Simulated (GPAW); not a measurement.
Atomisation calculation of BSiNH4S

The run: atomisation calculation of BSiNH4S. Method and program: revPBE/plane waves, scalar-relativistic datasets (GPAW 26.7.0).

The geometry comes from this level: GFN2-xTB.

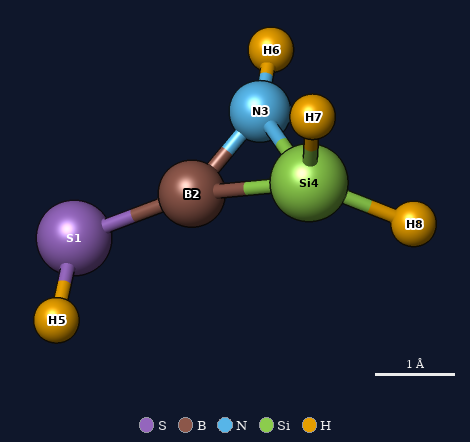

Figure 1. The structure (ball-and-stick view, seen at an oblique angle; atoms are numbered from 1 in the order of the input). Bond lengths as drawn: B–N 1.38 Å, B–S 1.79 Å, B–Si 1.91 Å, H–N 1.01 Å, H–S 1.33 Å, H–Si 1.46 Å and N–Si 1.78 Å.

The input (bh4nssi_atomise.py):
```python
from ase import Atoms
from gpaw import GPAW, PW

mol = Atoms(['S', 'B', 'N', 'Si', 'H', 'H', 'H', 'H'],
    positions=[[  0.111640,   2.391200,  -0.603860],
               [  0.052400,   0.660210,  -0.143690],
               [  0.733090,  -0.123310,   0.768650],
               [ -0.420750,  -1.191290,  -0.063710],
               [ -0.837550,   2.356930,  -1.535130],
               [  1.454930,  -0.060600,   1.466860],
               [ -1.372910,  -1.770630,   0.883240],
               [  0.279140,  -2.262520,  -0.772370]])
mol.center(vacuum=4.5)

calc = GPAW(mode=PW(400), xc='revPBE', maxiter=100, symmetry='off', txt='-')
mol.calc = calc

e = mol.get_potential_energy()
e_mol = {'revPBE': e}

e_atom = {}
for symbol in sorted(set(mol.symbols)):
    atom = Atoms(symbol, cell=mol.cell, pbc=mol.pbc)
    atom.center()
    atom.calc = GPAW(mode=PW(400),
                     maxiter=150,
                     hund=True,
                     xc='revPBE',
                     symmetry='off',
                     txt=f'{symbol}_atom.txt')
    e = atom.get_potential_energy()
    e_atom[symbol] = {'revPBE': e}

atomisation = {xc: sum(e_atom[x][xc] for x in mol.symbols) - e_mol[xc] for xc in e_mol}
for xc, de in atomisation.items():
    print(f'{xc:32} {de:9.3f} eV')
```

Machine: 1 thread of Arm Neoverse V2, 24 GiB of memory available, shared host.

Launched with:
```bash
OMP_NUM_THREADS=1 python bh4nssi_atomise.py
```

Output:
```
__  _  _
 | _ |_)|_||  |
 |__||  | ||/\| - 26.7.0

units:  Angstrom and eV
cores:  1
OpenMP: False

Versions:
  Python: 3.12.14
  ASE:    3.29.0
  Numpy:  2.5.5
  Scipy:  1.18.1
  Libxc:  7.0.0

        _gpaw.cpython-312-aarch64-linux-gnu.so

Input parameters:
  mode=PW(ecut=400.0),
  maxiter=100,
  symmetry=Symmetry(point_group=False, time_reversal=False),
  xc=XC(name='revPBE')

Diagonalizing LCAO Hamiltonian
Converting LCAO to pw mode
         .----------------------------.
        /|                            |
       / |                            |
      /  |                            |
     /   |                            |
    /    |                            |
   /     |                            |
  /      |                            |
 *       |                            |
 |       |                            |
 |       |             H              |
 |       |     H    BN                |
 |       |        Si                  |
 |       |                            |
 |       |         H                  |
 |       .----------------------------.
 |      /                            /
 |     /                            /
 |    /                            /
 |   /                            /
 |  /                            /
 | /                            /
 |/                            /
 *----------------------------*

Atoms  # Å, Bohr magnetons
|   | symbol |        x |        y |        z |    initial magnetic moments |
|---|--------|----------|----------|----------|-----------------------------|
| 0 |      S | 5.984550 | 9.153720 | 5.431270 | ( 0.0000,  0.0000,  0.0000) |
| 1 |      B | 5.925310 | 7.422730 | 5.891440 | ( 0.0000,  0.0000,  0.0000) |
| 2 |      N | 6.606000 | 6.639210 | 6.803780 | ( 0.0000,  0.0000,  0.0000) |
| 3 |     Si | 5.452160 | 5.571230 | 5.971420 | ( 0.0000,  0.0000,  0.0000) |
| 4 |      H | 5.035360 | 9.119450 | 4.500000 | ( 0.0000,  0.0000,  0.0000) |
| 5 |      H | 7.327840 | 6.701920 | 7.501990 | ( 0.0000,  0.0000,  0.0000) |
| 6 |      H | 4.500000 | 4.991890 | 6.918370 | ( 0.0000,  0.0000,  0.0000) |
| 7 |      H | 6.152050 | 4.500000 | 5.262760 | ( 0.0000,  0.0000,  0.0000) |

Unit cell  # Å
| periodic |         x |         y |         z |   lengths |    angles |
|----------|-----------|-----------|-----------|-----------|-----------|
|       no | 11.827840 |  0.000000 |  0.000000 | 11.827840 | 90.000000 |
|       no |  0.000000 | 13.653720 |  0.000000 | 13.653720 | 90.000000 |
|       no |  0.000000 |  0.000000 | 12.001990 | 12.001990 | 90.000000 |

Number of symmetries: 1
Symmetry operations  # r_c * U_cc + t_c -> r_c
|   | kind |            matrix            |
|---|------|------------------------------|
| 0 |  E   |  1, 0, 0,  0, 1, 0,  0, 0, 1 |

BZ-sampling:
  Number of BZ points: 1
  Number of IBZ points: 1

  Monkhorst-Pack size: [1, 1, 1]
  Monkhorst-Pack shift: [0, 0, 0]

K-points  # in reciprocal-cell coordinates
|   |                                coordinates |     weight |
|---|--------------------------------------------|------------|
| 0 | (  0.00000000,   0.00000000,   0.00000000) | 1.00000000 |

Plane wave coefficients: 17641
Cutoff: 400.0 eV

Spin-components: 1 (collinear spins)
Bands:           18
Projectors:      32
Spin-degeneracy: 2
Datatype:        float64

  Storage: CPU
  Wave functions: 5_080_608 bytes (5_080_608 per core)
  Projectors: 11_290_240 bytes (11_290_240 per core)

Parallelization:
  kpt:    1
  domain: 1
  band:   1

Density:
  Valence electrons: 22.0
  Components: 1
  Grid points: [56 63 56]
  Charge: 0.0  # |e|

Potential:
  Grid points: [56 63 56]

species:
  S:
    name:    Sulfur
    Z:       16.0
    valence: 6
    core:    10
    charge:  0.0  # [|e|]
    file:    S.revPBE.gz
    compensation charges:
      type: gauss
      rc: 0.24  # [Å]
      lmax: 2
    cutoffs:
      filter: 1.77  # [Å]
      core: 1.66  # [Å]
    projectors
    | kind |    occ | energy [eV] | rcut [Å] |
    |------|--------|-------------|----------|
    |   3s |  2.000 |     -17.230 |    0.974 |
    |   3p |  4.000 |      -6.978 |    0.979 |
    |    s |        |       9.981 |    0.974 |
    |    p |        |      20.234 |    0.979 |
    |    d |        |       0.000 |    0.900 |

    Using partial waves for S as LCAO basis

  B:
    name:    Boron
    Z:       5.0
    valence: 3
    core:    2
    charge:  0.0  # [|e|]
    file:    B.revPBE.gz
    compensation charges:
      type: gauss
      rc: 0.20  # [Å]
      lmax: 2
    cutoffs:
      filter: 1.14  # [Å]
      core: 1.38  # [Å]
    projectors
    | kind |    occ | energy [eV] | rcut [Å] |
    |------|--------|-------------|----------|
    |   2s |  2.000 |      -9.465 |    0.635 |
    |   2p |  1.000 |      -3.568 |    0.635 |
    |    s |        |      17.746 |    0.635 |
    |    p |        |      23.644 |    0.635 |
    |    d |        |       0.000 |    0.635 |

    Using partial waves for B as LCAO basis

  N:
    name:    Nitrogen
    Z:       7.0
    valence: 5
    core:    2
    charge:  0.0  # [|e|]
    file:    N.revPBE.gz
    compensation charges:
      type: gauss
      rc: 0.18  # [Å]
      lmax: 2
    cutoffs:
      filter: 1.11  # [Å]
      core: 0.96  # [Å]
    projectors
    | kind |    occ | energy [eV] | rcut [Å] |
    |------|--------|-------------|----------|
    |   2s |  2.000 |     -18.619 |    0.603 |
    |   2p |  3.000 |      -7.035 |    0.529 |
    |    s |        |       8.592 |    0.603 |
    |    p |        |      20.177 |    0.529 |
    |    d |        |       0.000 |    0.577 |

    Using partial waves for N as LCAO basis

  Si:
    name:    Silicon
    Z:       14.0
    valence: 4
    core:    10
    charge:  0.0  # [|e|]
    file:    Si.revPBE.gz
    compensation charges:
      type: gauss
      rc: 0.33  # [Å]
      lmax: 2
    cutoffs:
      filter: 1.86  # [Å]
      core: 2.06  # [Å]
    projectors
    | kind |    occ | energy [eV] | rcut [Å] |
    |------|--------|-------------|----------|
    |   3s |  2.000 |     -10.782 |    1.058 |
    |   3p |  2.000 |      -4.060 |    1.058 |
    |    s |        |      16.430 |    1.058 |
    |    p |        |      23.151 |    1.058 |
    |    d |        |       0.000 |    1.058 |

    Using partial waves for Si as LCAO basis

  H:
    name:    Hydrogen
    Z:       1.0
    valence: 1
    core:    0
    charge:  0.0  # [|e|]
    file:    H.revPBE.gz
    compensation charges:
      type: gauss
      rc: 0.15  # [Å]
      lmax: 2
    cutoffs:
      filter: 0.85  # [Å]
      core: 0.53  # [Å]
    projectors
    | kind |    occ | energy [eV] | rcut [Å] |
    |------|--------|-------------|----------|
    |   1s |  1.000 |      -6.547 |    0.476 |
    |    s |        |      20.664 |    0.476 |
    |    p |        |       0.000 |    0.476 |

    Using partial waves for H as LCAO basis

Reference energy: -20953.626766  # eV

eigensolver:
  PPCG
  Converge bands: occupied
  niter=2

density mixing:
  MSR1-Mixer
  Pratt-step length: 0.05
  Maximum mixing coefficient: 0.75
  Old densities: 10
  SVD Regularization: 0.005
  Good broyden scale: 1.0
  Trust region scale: 1.0
  Backstep threshold: 4.0
  History deletion threshold: 6.0
  Fourier metric: weight=20.0, sigma=0.015

occupation numbers:
  # Zero width

poisson solver:
  ecut: 3200.0  # eV

xc functional:
  name: revPBE with 2 nearest neighbor stencil

Initialization done in: 1.129 s

convergence criteria:
- Maximum [total energy] change in last 3 cyles: 0.0005 eV / valence electron
- Maximum integral of absolute [dens]ity change: 0.0001 electrons / valence electron
- Maximum integral of absolute [eigenst]ate change: 4e-08 eV^2 / valence electron
maximum number of iterations: 100

SCF iterations
|iter     |     time |      energy | eigst |  dens |
|---------|----------|-------------|-------|-------|
|iter:   1| 00:00:01 |  -38.326558 | +0.43 |       |
|iter:   2| 00:00:02 |  -37.749702 | -1.15 | -0.66 |
|iter:   3| 00:00:03 |  -35.313387 | -0.73 | -0.69 |
|iter:   4| 00:00:04 |  -35.246731 | -1.67 | -1.27 |
|iter:   5| 00:00:05 |  -35.226495 | -2.40 | -1.65 |
|iter:   6| 00:00:06 |  -35.226448 | -3.35 | -2.02 |
|iter:   7| 00:00:07 |  -35.226642c| -4.50 | -2.51 |
|iter:   8| 00:00:08 |  -35.226688c| -5.62 | -2.98 |
|iter:   9| 00:00:10 |  -35.226690c| -6.67 | -3.64 |
|iter:  10| 00:00:11 |  -35.226691c| -7.72c| -4.17c|

Converged in 10 steps
SCF loop duration: 9.764 s (0.976 s/step)
Energy contributions relative to reference atoms: (reference = -20953.626766)

Energy contributions:
  Kinetic:          35.909222
  Coulomb:         -35.721848
  Zero:             -0.045364
  External:          0.000000
  Xc:              -35.368701
  Entropy:           0.000000
  Spinorbit:         0.000000
  ----------------------------
  Free energy:     -35.226691
  Extrapolated:    -35.226691

dipole moment: (0.019611, -0.132810, 0.058774)  # |e|*Ang

Fermi level: -3.521
Eigenvalues  # (at kpt = [0.000, 0.000, 0.000])
| band index |      eig [eV] | occ [0-2] |
|------------|---------------|-----------|
|          0 |       -21.705 |     2.000 |
|        ... |               |           |
|          3 |       -11.820 |     2.000 |
|          4 |       -10.602 |     2.000 |
|          5 |        -8.844 |     2.000 |
|          6 |        -8.693 |     2.000 |
|          7 |        -7.998 |     2.000 |
|          8 |        -7.171 |     2.000 |
|          9 |        -5.915 |     2.000 |
|         10 |        -5.888 |     2.000 |
|         11 |        -1.155 |     0.000 |
|         12 |        -0.724 |     0.000 |
|         13 |        -0.551 |     0.000 |
|         14 |        -0.102 |     0.000 |
|         15 |         0.249 |     0.000 |
|         16 |         0.531 |     0.000 |
|         17 |         0.739 |     0.000 |

Gap: 4.733 eV
Transition (v -> c):
  (s=0, k=0, n=10, [0.00, 0.00, 0.00]) -> (s=0, k=0, n=11, [0.00, 0.00, 0.00])
No difference between direct/indirect transitions
vacuum-level: 0.329  # V
revPBE                              27.012 eV
```

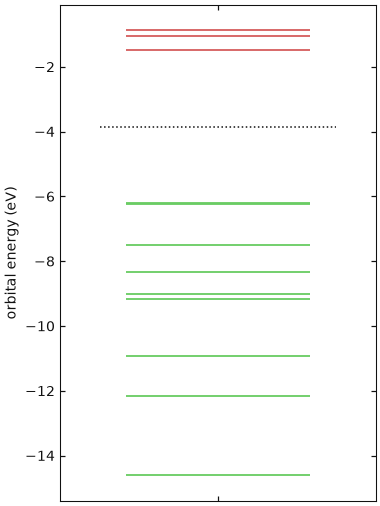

Figure 2. Orbital energies near the frontier; the dotted line parts filled from empty levels, and levels within 0.02 eV of each other stand side by side. Highest filled −6.22 eV, lowest empty −1.48 eV, 4.74 eV apart.

Summary:

| quantity | value |
| --- | --- |
| outcome | converged |
| energy relative to the program's reference atoms | −35.2267 eV |
| atomisation energy | 27.012 eV |
| HOMO | −6.22 eV |
| LUMO | −1.48 eV |
| dipole moment | 0.70 D |
| wall time | 54 s |
| peak memory | 1.3 GiB |
